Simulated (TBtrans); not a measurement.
# Conductance against thickness: layers of ZrN(001) between Nb(100) leads

Runs of layers of ZrN(001) between Nb(100) leads, by PBE in SIESTA and TBtrans, DZP basis; each point is a run of its own. Both spins are treated alike.

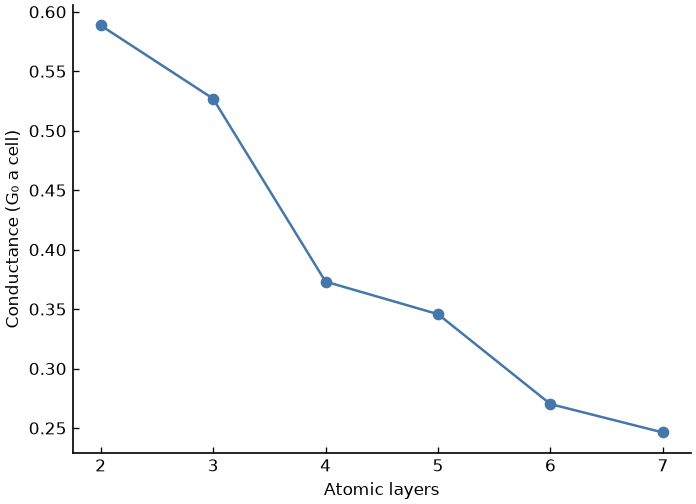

With two layers the conductance is 0.589 G₀ a cell, with seven it is 0.246.

Unless a measurement is named, the values are calculated.

Wall times in the study that this comes from, which may hold more runs than are used here (TBtrans, transmission, PBE, k-mesh 8×8×2, basis DZP, transverse mesh 16×16), all on 4 MPI ranks of Arm Neoverse V2, shared host:

| formula | atoms | wall time |
| --- | --- | --- |
| ZrNb6N | 16 | 79 s |
| Zr3Nb13N3 | 19 | 82 s |
| ZrNb3N | 20 | 83 s |
| Zr5Nb13N5 | 23 | 86 s |
| ZrNb2N | 24 | 89 s |
| Zr7Nb13N7 | 27 | 95 s |

Each time is that of one step. Some steps read the files of earlier runs, which need not all be listed here.
